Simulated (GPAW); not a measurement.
# Charge redistribution in Cu₃Ge

Cu₃Ge (space group Pmmn, No. 59), a = 4.238 Å, b = 5.342 Å and c = 4.597 Å. Plotted is the PBE density from GPAW (a 450 eV cutoff and 6 × 5 × 5 k-points) minus the superposed densities of free spherical atoms, in a plane that holds the shortest Cu–Cu distance. The cell and the atoms were relaxed with PBE first. Green marks more electrons than in the free atoms, pink fewer; grey discs hide the 0.65 Å about each nucleus in or near the plane.

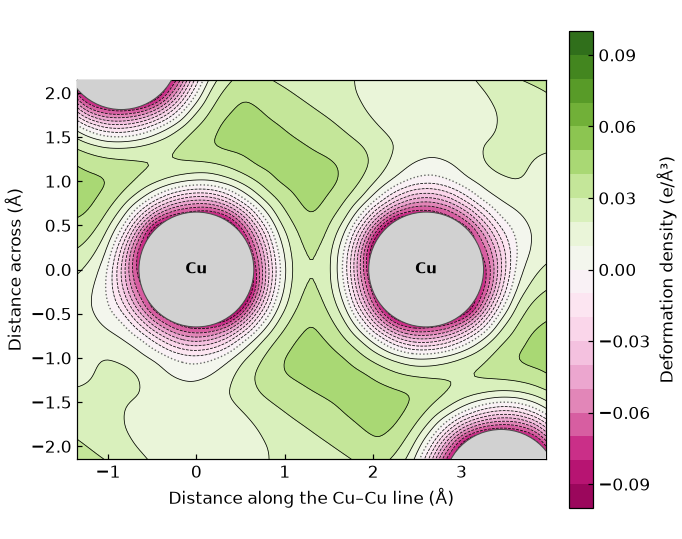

The two atoms are 2.60 Å apart, and the deformation density between them is highest about halfway, at 0.031 e/Å³. Summed over the region nearest to each atom, the charges are Ge −0.08 e and Cu +0.03 e (positive: electrons lost). The structure is taken as given: this run doesn't tell whether it is the form that the compound takes at room conditions.

Unless a measurement is named, the values are calculated.

The run (GPAW, SCF and density, PBE, Cu3Ge, 8 atoms, k-mesh 6×5×5, cutoff 450 eV) took 32 s on 4 MPI ranks of Arm Neoverse V1, shared host.
